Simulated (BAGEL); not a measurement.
**C2H2F2N (SMILES [N]=CC(F)F): UHF/STO-3G (density fitting with qzvpp-jkfit)**

Aim: the vertical doublet–quartet gap of C2H2F2N at UHF/STO-3G (density fitting with qzvpp-jkfit), from 2 runs. 

Program for the calculation: BAGEL 1.2.2.

2 further runs of the same task are left out: 2 that didn't finish.

## (1) The system as given

C2H2F2N: 7 atoms, total charge 0, spin state doublet. As SMILES, `[N]=CC(F)F`. The shape is that of a GFN2-xTB optimisation. This is one conformer, not always the lowest.

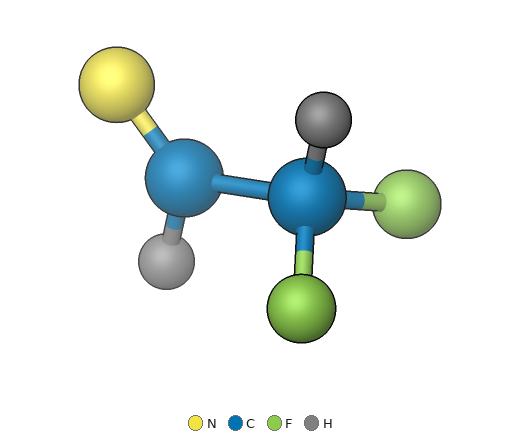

Viewed from a chosen angle; nitrogen yellow, carbon blue, fluorine green, hydrogen grey.

## (2) A single-point energy at UHF/STO-3G (density fitting with qzvpp-jkfit)

Input file input.json:

```json
{ "bagel" : [

{
  "title" : "molecule",
  "basis" : "sto-3g",
  "df_basis" : "qzvpp-jkfit",
  "angstrom" : "true",
  "geometry" : [
    { "atom" : "N", "xyz" : [      -1.638150,      -0.341370,       0.947220 ] },
    { "atom" : "C", "xyz" : [      -0.537090,       0.118090,       0.730370 ] },
    { "atom" : "C", "xyz" : [       0.302020,      -0.122310,      -0.538340 ] },
    { "atom" : "F", "xyz" : [       1.420570,      -0.798070,      -0.210930 ] },
    { "atom" : "F", "xyz" : [       0.691350,       1.060850,      -1.050950 ] },
    { "atom" : "H", "xyz" : [       0.011800,       0.768310,       1.426030 ] },
    { "atom" : "H", "xyz" : [      -0.250490,      -0.685480,      -1.303410 ] }
  ]
},

{
  "title" : "uhf",
  "nopen" : 1
},

{
  "title" : "print",
  "file" : "orbitals.molden",
  "orbitals" : "true"
}

]}
```

On the command line:

```
BAGEL_NUM_THREADS=1 BAGEL input.json > input.out
```

The program printed:

```text
* using 1 threads per process

  ===============================================================
  ===============================================================

  *** Geometry ***

  { "atom" : "N", "xyz" : [     -3.095655,     -0.645096,      1.789986 ] },
  { "atom" : "C", "xyz" : [     -1.014953,      0.223158,      1.380199 ] },
  { "atom" : "C", "xyz" : [      0.570735,     -0.231132,     -1.017315 ] },
  { "atom" : "F", "xyz" : [      2.684488,     -1.508134,     -0.398600 ] },
  { "atom" : "F", "xyz" : [      1.306462,      2.004716,     -1.986008 ] },
  { "atom" : "H", "xyz" : [      0.022299,      1.451895,      2.694806 ] },
  { "atom" : "H", "xyz" : [     -0.473357,     -1.295369,     -2.463088 ] },

  Number of auxiliary basis functions:      417

  Since a DF basis is specified, we compute 2- and 3-index integrals:
    o Being stored without compression. Storage requirement is 0.002 GB

  Number of basis functions:       27
  Number of electrons      :       39

    * METHOD: MOLECULE                             0.12

  *** Open-shell HF ***

  === Nuclear Repulsion ===
   166.6113645121

      * DIIS with orbital gradients will be used.

  === UHF iteration (sto-3g) ===
      0       -325.45697382          0.06846596           0.02
      1       -325.64684775          0.03552690           0.02
      2       -325.69709266          0.02073353           0.02
      3       -325.71740284          0.00251334           0.02
      4       -325.71958779          0.00075556           0.02
      5       -325.72058029          0.00016935           0.02
      6       -325.72171930          0.00008396           0.02
      7       -325.72278457          0.00005244           0.02
      8       -325.72417690          0.00003469           0.02
      9       -325.72497065          0.00002807           0.02
     10       -325.72585005          0.00002367           0.02
     11       -325.72616872          0.00001558           0.02
     12       -325.72614218          0.00000710           0.02
     13       -325.72616674          0.00000309           0.02
     14       -325.72616933          0.00000297           0.02
     15       -325.72617067          0.00000062           0.02
     16       -325.72617083          0.00000037           0.02
     17       -325.72617083          0.00000023           0.02
     18       -325.72617084          0.00000016           0.02
     19       -325.72617085          0.00000008           0.02
     20       -325.72617085          0.00000002           0.02
     21       -325.72617085          0.00000001           0.02
    * SCF iteration converged.

    * S^2 (UHF) is 0.9971

    * Permanent dipole moment:
           (   -0.189043,    -0.116726,     0.065289) a.u.

    * METHOD: UHF                                  0.56

    * METHOD: PRINT                                0.00

  ===============================================================
```

Run time: 0.8 s. Hardware: 1 thread of Arm Neoverse V1, shared host.

## (3) The quartet

Input file calc.json:

```json
{ "bagel": [

{
  "title": "molecule",
  "basis": "sto-3g",
  "df_basis": "qzvpp-jkfit",
  "angstrom": true,
  "geometry": [
    { "atom": "N", "xyz": [      -1.638150,      -0.341370,       0.947220 ] },
    { "atom": "C", "xyz": [      -0.537090,       0.118090,       0.730370 ] },
    { "atom": "C", "xyz": [       0.302020,      -0.122310,      -0.538340 ] },
    { "atom": "F", "xyz": [       1.420570,      -0.798070,      -0.210930 ] },
    { "atom": "F", "xyz": [       0.691350,       1.060850,      -1.050950 ] },
    { "atom": "H", "xyz": [       0.011800,       0.768310,       1.426030 ] },
    { "atom": "H", "xyz": [      -0.250490,      -0.685480,      -1.303410 ] }
  ]
},

{
  "title": "uhf",
  "nopen": 3
},

{
  "title": "print",
  "file": "orbitals.molden",
  "orbitals": true
}

]}
```

On the command line:

```
BAGEL_NUM_THREADS=1 BAGEL calc.json > calc.out
```

The program printed:

```text
* using 1 threads per process

  ===============================================================
  ===============================================================

  *** Geometry ***

  { "atom" : "N", "xyz" : [     -3.095655,     -0.645096,      1.789986 ] },
  { "atom" : "C", "xyz" : [     -1.014953,      0.223158,      1.380199 ] },
  { "atom" : "C", "xyz" : [      0.570735,     -0.231132,     -1.017315 ] },
  { "atom" : "F", "xyz" : [      2.684488,     -1.508134,     -0.398600 ] },
  { "atom" : "F", "xyz" : [      1.306462,      2.004716,     -1.986008 ] },
  { "atom" : "H", "xyz" : [      0.022299,      1.451895,      2.694806 ] },
  { "atom" : "H", "xyz" : [     -0.473357,     -1.295369,     -2.463088 ] },

  Number of auxiliary basis functions:      417

  Since a DF basis is specified, we compute 2- and 3-index integrals:
    o Being stored without compression. Storage requirement is 0.002 GB

  Number of basis functions:       27
  Number of electrons      :       39

    * METHOD: MOLECULE                             0.12

  *** Open-shell HF ***

  === Nuclear Repulsion ===
   166.6113645121

      * DIIS with orbital gradients will be used.

  === UHF iteration (sto-3g) ===
      0       -325.17054107          0.05880457           0.02
      1       -325.40579763          0.02597589           0.02
      2       -325.48698762          0.01250682           0.02
      3       -325.51093266          0.00750897           0.02
      4       -325.53195870          0.00402691           0.02
      5       -325.53697166          0.00314702           0.02
      6       -325.54062807          0.00228876           0.02
      7       -325.54325575          0.00201974           0.02
      8       -325.54690198          0.00156316           0.02
      9       -325.55029740          0.00074708           0.02
     10       -325.55065196          0.00033375           0.02
     11       -325.55071905          0.00016155           0.02
     12       -325.55073316          0.00008586           0.02
     13       -325.55073596          0.00004389           0.02
     14       -325.55073683          0.00002322           0.02
     15       -325.55073713          0.00001072           0.02
     16       -325.55073719          0.00000774           0.02
     17       -325.55073723          0.00000638           0.02
     18       -325.55073728          0.00000292           0.02
     19       -325.55073729          0.00000130           0.02
     20       -325.55073729          0.00000066           0.02
     21       -325.55073729          0.00000034           0.02
     22       -325.55073729          0.00000021           0.02
     23       -325.55073729          0.00000011           0.02
     24       -325.55073729          0.00000007           0.02
     25       -325.55073729          0.00000004           0.02
     26       -325.55073729          0.00000003           0.02
     27       -325.55073729          0.00000002           0.02
     28       -325.55073729          0.00000001           0.02
    * SCF iteration converged.

    * S^2 (UHF) is 3.7593

    * Permanent dipole moment:
           (   -0.124857,    -0.103831,     0.028047) a.u.

    * METHOD: UHF                                  0.74

    * METHOD: PRINT                                0.00

  ===============================================================
```

Wall time 0.99 s (1 thread of Arm Neoverse V1, shared host).

## (4) Outcome

At UHF/STO-3G (density fitting with qzvpp-jkfit):

| quantity | value |
| --- | --- |
| doublet: total energy | -325.72617 Eh |
| doublet: dipole moment | 0.59 D |
| doublet: ⟨S²⟩ | 0.997 |
| quartet: total energy | -325.55074 Eh |
| quartet: dipole moment | 0.42 D |
| quartet: ⟨S²⟩ | 3.759 |
| vertical energy of the quartet above the doublet | 4.774 eV |

At this shape the quartet lies 4.77 eV (461 kJ/mol) above the doublet. In a minimal basis such a difference can be off by several eV, whatever the method. ⟨S²⟩ (doublet) is 1.00 where a pure doublet has 0.75: the reference is spin-contaminated.
